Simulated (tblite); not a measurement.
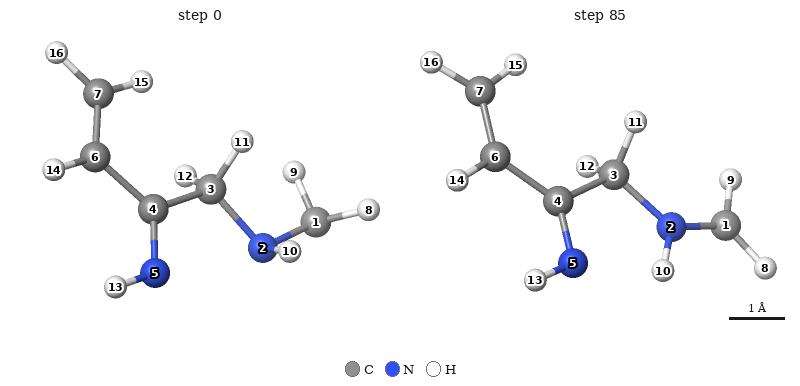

The structure of C5H9N2 (multiplicity 2) before (left) and after (right) a relaxation, at one scale.

Style: ball-and-stick. Shown at a tilt.

All numbers below come from GFN2-xTB geometry optimisation, gas phase in tblite. 

**What changed between the two?**

Over 85 geometry steps the energy falls by 1.463 eV. The largest move after the best rigid fit is that of H8, 1.11 Å. Largest moves by element: H 1.11 Å, N 0.43 Å, C 0.35 Å. Among the contacts that change: C1–N2 1.469 → 1.343 Å, N2–H10 1.079 → 1.017 Å, C1–H8 1.110 → 1.070 Å, C4–C6 1.475 → 1.440 Å. Among the angles between lasting bonds that change: C1–N2–C3 107.0° → 125.3°, C1–N2–H10 108.4° → 122.4°, C4–C6–C7 114.6° → 126.6°. Cost: 0.51 s on 1 thread of Arm Neoverse V1 (shared host).
